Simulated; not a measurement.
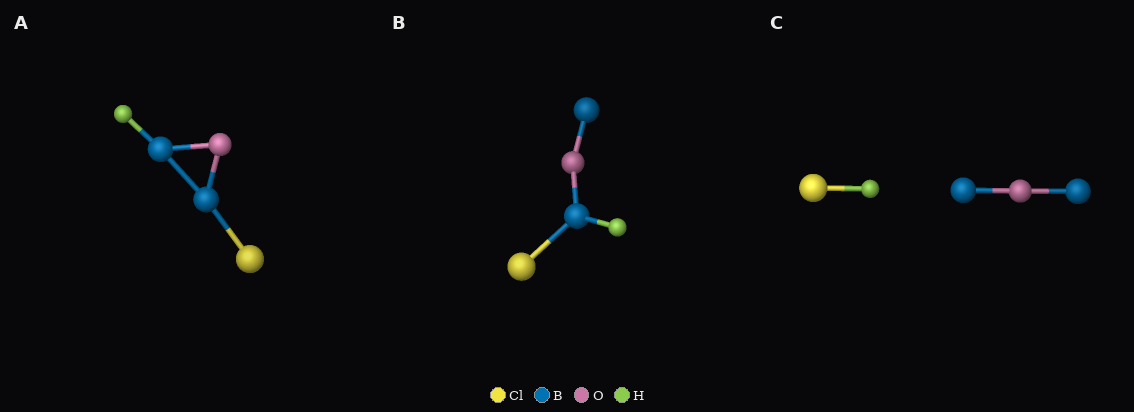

3 stationary structures of one formula. Geometries: PBE0-D4/def2-TZVP. Electronic energies: ωB97M-V/def2-TZVPP, without zero-point energy. No frequency run is at hand to confirm each as a minimum.

> Rank them by energy, lowest first.

A is lowest (Cs); B lies 27.2 kJ/mol above it (Cs), C lies 347.6 kJ/mol above it (C∞v).

Cost: 3 timed runs behind this (wB97M-V/def2-TZVPP; inputs of 5 atoms) needed 12 to 15 s of wall time each, on 2 threads of AMD EPYC. The hosts were shared, so the times are rough. The program was a development build.
